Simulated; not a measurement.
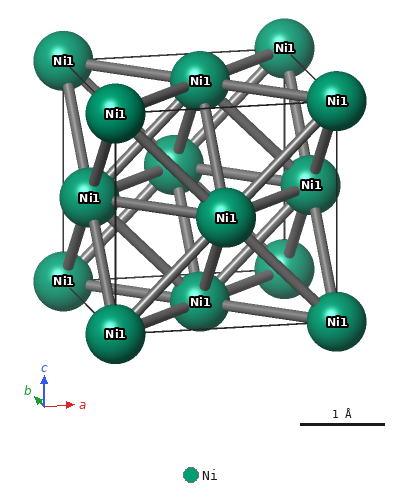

*The input geometry (ball-and-stick view of the cell 4 times as large as that of the calculation, set on its symmetry axes, seen slightly off an axis; atoms are numbered from 1 in the order of the input). An atom can appear more than once, as a periodic image.*

Near neighbours in the periodic cell (some may lie outside the picture): Ni has 12 Ni at 1.92 Å.

## Single-point calculation of Ni

System: Ni (Fm-3m, 1 atom in the cell).
Method: DFT, LDA, all-electron PAW with datasets made for the crystal, scalar-relativistic, spin-polarised.

Its volume is 0.50 times that of the source entry. It belongs to a series of runs on one base structure; here: volume scaled by 0.5, crystal datasets. Figures and captions count atoms from 1; the log counts them from 0 in places.

Input
```yaml
crystal:
  lattice:
    - [0.0, 1.3584763536, 1.3584763536]
    - [1.3584763536, 0.0, 1.3584763536]
    - [1.3584763536, 1.3584763536, 0.0]
  atoms:
    - { symbol: Ni, position: [0.0, 0.0, 0.0], spin: 1.0 }
magnetization:
  spin_polarized: true
kpoints:
  mp_grid: { grid: [21, 21, 21] }
scf:
  occupations: { method: fermi_dirac, width: 0.05 }
hamiltonian:
  xc: lda
  pseudopotentials: { kind: all_electron, datasets: crystal }
output:
  forces: true
  stress: true
  eigenvalues: true
```

Launched with:
```bash
dft run input.yaml --threads 1 --pin off --max-ram 3072MiB --backend cpu --events-out ev --progress --plain --runs-dir out
```

Output
```
hamiltonian.pseudopotentials.datasets: crystal makes datasets for this crystal and solves the spheres of its atoms anew in each pass: cutoff 640.0 eV, the density's 2560.0 eV; recipe 4e3ed160b8c3.33, for an error of 0.50 meV an atom under PBE, 0.5 meV for the cell; an energy difference from a run of another recipe may be off by several times the error for the cell, under r2SCAN by more, where some 0.1 meV an atom stays at smaller errors; Ni in spheres of 0.958 Å, 18 of its electrons in bands
Engine: dft, aarch64-unknown-linux-gnu
Pseudopotentials: kind: all_electron
Pseudopotential: Ni, paw, valence charge 18, recommended cutoff 640 eV (normal), crystal/all_electron/lda/scalar/gaussian/Ni, Koelling and Harmon's equation, gaussian nucleus
Functional definition: SPW92
  exchange = slater_x
  correlation = pw_c
a search for the magnetic state begins, with frozen cores and fixed partial waves. It gives no result and prints no iterations
the search for the magnetic state of this step took 10 SCF iterations with frozen cores. It stayed in its first state, in which the spheres begin
Crystal: 1 atoms, lattice volume = 5.014 Å³
Basis set: ecut = 640 eV, 169 PW (Γ)
Bands: 14, of which v1, the nominal top of the filled ones, is band 9 counted from 1 (8 counted from 0)
Symmetry: 48 space group operations
Space group: Fm-3m (ITA 225), of the structure as read, at distance tolerance 1.7e-5 Å
Magnetic group: BNS 225.116 (UNI 1618), of the structure as read, at distance tolerance 1.7e-5 Å
k-points: 286 of 9261
Non-local potential: Ni, projectors of the file, l = 0: 2, l = 1: 2, l = 2: 2
PAW form: soft (Blöchl's): semilocal exchange-correlation on the pseudo side does not see the compensation charge
PAW one-centre angular grid: Ni, 590 points (default); XC on its mesh's 1813 points in the sphere
Initial density: read from a saved state, or passed on in memory by an earlier SCF of this step, an earlier step, the calling program or the single point that the run made first
Starting moments: Σ|m| = 1 μB on 1 of 1 site; this step starts from the density that it was given
Initial wavefunctions: pseudopotential atomic-orbital guess
Functional: x = slater, c = lda
iter 1 solved again at ethr=1.27e-6 eV; its pass at ethr=1.00e-1 eV (dr2=2.44e-3 eV) is discarded
SCF iter   1: F=—  HF=-41309.286952 eV  |F-HF|=—  |Δ(HF+E_count)|=         —  Δρ=4.11e-3 (↑4.11e-3 ↓4.11e-3)  dr2=2.29e-4  dr2_m=3.05e-13  M=0.000 μB ∫|m|=0.000 μB  β_m=0.30  ethr=1.27e-6  ⟨swp⟩=2.8  Hψ=67906  notcnv=0
preconditioner: auto → none  [metal: Δε(μ)=0.002 eV  Ē_g=30.029 eV  σ=0.050 eV  W_gap=0.01  n_scr=0 (ndim 8)  ℏωp=52.4 eV  f_vac=0.000  D(μ)=1.27/eV (n_scr^D=26)]
SCF iter   2: F=—  HF=-41309.283272 eV  |F-HF|=—  |Δ(HF+E_count)|=   3.68e-3  Δρ=2.88e-3 (↑2.88e-3 ↓2.88e-3)  dr2=1.18e-4  dr2_m=2.67e-13  M=0.000 μB ∫|m|=0.000 μB  β_m=0.65  ethr=1.27e-6  ⟨swp⟩=2.0  Hψ=13304  notcnv=0
SCF iter   3: F=—  HF=-41309.279464 eV  |F-HF|=—  |Δ(HF+E_count)|=   3.81e-3  Δρ=8.25e-4 (↑8.24e-4 ↓8.25e-4)  dr2=6.34e-5  dr2_m=1.45e-13  M=0.000 μB ∫|m|=0.000 μB  β_m=0.66  ethr=6.55e-7  ⟨swp⟩=2.4  Hψ=13728  notcnv=0
SCF iter   4: F=—  HF=-41309.280173 eV  |F-HF|=—  |Δ(HF+E_count)|=   7.08e-4  Δρ=6.15e-4 (↑6.15e-4 ↓6.15e-4)  dr2=3.06e-5  dr2_m=1.14e-13  M=0.000 μB ∫|m|=0.000 μB  β_m=0.66  ethr=3.52e-7  ⟨swp⟩=3.0  Hψ=19530  notcnv=0
SCF iter   5: F=—  HF=-41309.280165 eV  |F-HF|=—  |Δ(HF+E_count)|=   7.32e-6  Δρ=5.07e-4 (↑5.07e-4 ↓5.07e-4)  dr2=2.28e-5  dr2_m=7.96e-14  M=0.000 μB ∫|m|=0.000 μB  β_m=0.50  ethr=1.70e-7  ⟨swp⟩=3.0  Hψ=18094  notcnv=0
iter 6 solved again at ethr=1.87e-9 eV; its pass at ethr=1.27e-7 eV (dr2=3.37e-7 eV) is discarded
SCF iter   6: F=—  HF=-41309.280154 eV  |F-HF|=—  |Δ(HF+E_count)|=   1.10e-5  Δρ=8.61e-5 (↑8.61e-5 ↓8.61e-5)  dr2=3.31e-7  dr2_m=7.57e-14  M=0.000 μB ∫|m|=0.000 μB  β_m=0.73  ethr=1.87e-9  ⟨swp⟩=2.0  Hψ=27588  notcnv=0
SCF iter   7: F=-41309.280154 eV  HF=-41309.280154 eV  |F-HF|=6.26e-10  |Δ(HF+E_count)|=   9.14e-8  Δρ=6.64e-6 (↑6.64e-6 ↓6.63e-6)  dr2=6.77e-10  dr2_m=4.80e-14  M=0.000 μB ∫|m|=0.000 μB  ethr=1.84e-9  ⟨swp⟩=3.0  Hψ=14838  notcnv=0
226 of the run's printed levels, from 65.55 eV on, may lie off, as they stand: their residual norms reach 1.8 eV (residual_norms_ev in the JSON report holds each one's)
WARN: the starting moments were not kept: the SCF closed with an absolute magnetisation of 5.7e-7 μB, where they sum to 1 μB in size (1 site). That is at most 0.1 of that sum. Measured as dr2_m measures the in/out step, that magnetisation stands 8.6e-13 eV from none, at or under the dr2_threshold of 3.1e-8 eV: it is no larger than a step whose dr2_m would equal this threshold. The system may hold no moment; this SCF shows only that its start led to no more than that. This SCF took its magnetisation from a saved state (the deck's checkpoint.read, a session's seed or a resume), or from the single point or search that the run made first, and not from the starting moments. Where the run's atoms have moved since that state, how it is taken is a key of its own (checkpoint.density_extrapolation: follow_atoms, where typed, takes the whole of its magnetisation to them with its atoms, but for some exceptions; the density_extrapolation keyword of a session's seed is the same key). To be rid of a resumed run's state, run its deck in a fresh run directory. To be rid of the state of a single point that the run made first, give starting moments in the input or, where a deck that gives them still makes one, type scf.lower_state_search: off. To try another start, run it without that state. A second SCF, from the converged charge density, with the starting moments and any scf.initial_density.shell_occupations laid on it anew, would have followed, and was not run: the deck does not ask for one (magnetization.retry_lost_moments is false, the default). To let it run, set magnetization.retry_lost_moments: true and run the deck again, where that key's refused combinations let it; where memory then withholds it, that run's warning says so.
SCF 1 converged in 7 iterations: F = -41309.280162 eV  dr2 = 6.77e-10
  Residual-converged pass: ⟨swp⟩=2.0  Hψ=13096  notcnv=0  max |occ|·‖R‖ = 3.7e-6 eV (tolerance 3.7e-6 eV)  dr2=6.97e-10  dr2_m=4.81e-14  dr2_onsite=1.84e-9  max |Δocc| = 1.5e-11
  greatest PAW one-centre occupation: 0.997 electrons in one spin orbital (limit 2), on the Ni atom at site 0 (counted from 0), in its partial waves of l = 0
```

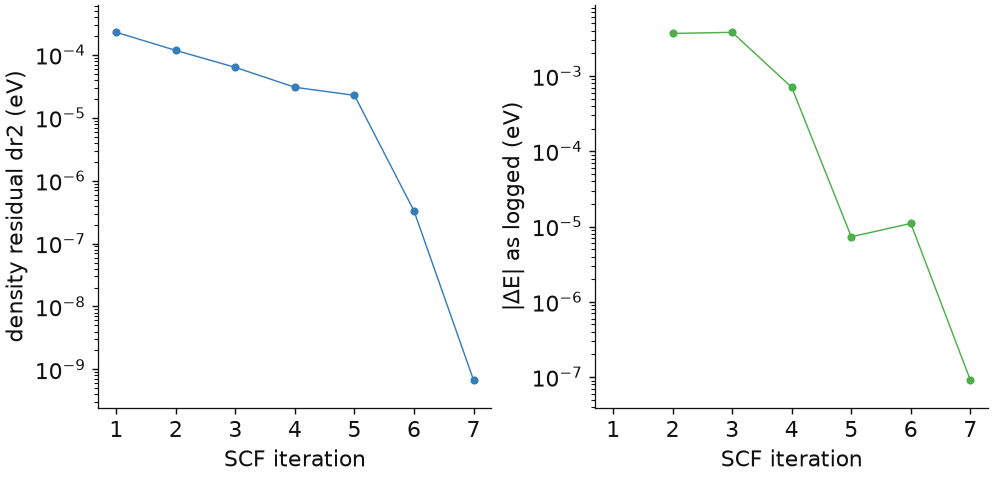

*Convergence of the self-consistent field: density residual dr2 and size of the energy change against the SCF iteration.*

The residual falls at every step.

```
SCF converged after 7 iterations
Magnetization: 0.0000 μB (9.0000 up, 9.0000 down)
Absolute magnetization: 0.0000 μB (∫|ρ↑−ρ↓|)
Spin contamination: 0.0088 ħ² per cell (⟨S²⟩ above its minimum at these occupations)
Per-site moments (μB) at R_I (Å): [(5.575952639972665e-7, 0.7924849694125107)]
Free energy (F): -41309.280162 eV
Harris-Foulkes:  -41309.280162 eV  (|F-HF|=6.26e-10)
Internal energy: -41309.269896 eV  (E = F + TS)
E sigma→0 (E₀):  -41309.275029 eV
Entropy (-TS):   -0.010266 eV (-10.266 meV/atom)
Past the cutoff: the bands carry plane waves up to 1.75 times it, of which those up to 1.5 times it add -0.000361 eV an atom, each by itself; the spheres take 0.000302 eV an atom off the energy for waves past 1.75 times it
By the cutoff:   a pressure is off by up to 0.015 GPa (1.2 times the spheres' own share and the shells' term, over an atom's volume, and 0.004 GPa: a bound that held against runs at twice the plane waves)
Past the cutoffs: a stress includes 0.0153 GPa for waves and charges beyond them, in addition to the slope of what the spheres take
In the spheres:  the bands' charges fall short by 4.1e-7 e at most (sound up to 1e-3)
Fermi energy:    44.574926 eV
--- Per-component energies (eV) ---
  E_band       = 140.008828
  E_kinetic    = 450.757115
  E_local      = -1491.235978  (includes V_loc(G=0)·N_el)
  E_nonlocal   = -87.775307
  E_hartree    = 871.627298
  E_xc         = -109.914219
  E_vxc        = -144.011964  (∫ρ·V_xc dr)
  E_paw        = -41936.879714  (= ΣΔE_a)
  E_vpaw       = -5261.638418  (= ΣTr[D̂ρ^β])
  E_ewald      = -3936.506844
  E_smearing   = -0.010266  (= −TS)
  E_closure    = 4930.657752  (closes the sum)
  Σ components = -41309.280162   (vs F -41309.280162, Δ=0.00e0)
  The terms above E_closure are by the made datasets' own strengths, without shells solved beside the bands.
--- Forces (eV/Å), atoms counted from 1 ---
  atom   1  Ni     0.00000000    -0.00000000    -0.00000000
  max |Σ_I F_I| component: 1.64e-32 eV/Å
--- Stress (GPa, compression-positive) ---
      893.030473      -0.000000      -0.000000
       -0.000000     893.030473      -0.000000
       -0.000000      -0.000000     893.030473
  P = ⅓ Tr σ = 893.0305 GPa (8930.305 kbar)
--- Band table (eV; the first three rows and the last of 572) ---
  k-point 0 ↑: bands = ["-60.9991", "-19.9947", "-19.9947", "-19.9947", "29.5137", "38.6661", "38.6661", "38.6661", "42.1928", "42.1928", "73.0343"]
  k-point 1 ↑: bands = ["-60.9811", "-20.0636", "-20.0027", "-20.0027", "29.6837", "38.5819", "38.7283", "38.7283", "42.1554", "42.1554", "73.1487"]
  k-point 2 ↑: bands = ["-60.9284", "-20.2632", "-20.0262", "-20.0262", "30.1764", "38.3552", "38.8968", "38.8968", "42.0641", "42.0641", "73.3950"]
  k-point 285 ↓: bands = ["-59.8800", "-21.9608", "-21.8136", "-21.0488", "34.1937", "36.7034", "37.3763", "41.7928", "45.1140", "58.5242", "60.2715"]
```

Key numbers

```tsv
quantity	value
outcome	converged
space group (tolerance 0.01 Å)	Fm-3m (225)
electrons in bands (core shells apart)	18
free energy	−41309.2802 eV
Fermi energy	44.575 eV
net moment of the cell	0.00 μB
integrated absolute moment	0.00 μB
pressure	893.03 GPa
largest force (length of the vector)	under 0.001 eV/Å
hardware	1 thread of Arm Neoverse V1, 112 GiB of memory available, shared host
wall time	46 s
peak memory	0.8 GiB
```

Remarks

Warnings of the run: some printed levels are not accurate; some starting moments were not kept. The cell is under a pressure of 893 GPa at this level, so it is not at its equilibrium volume.
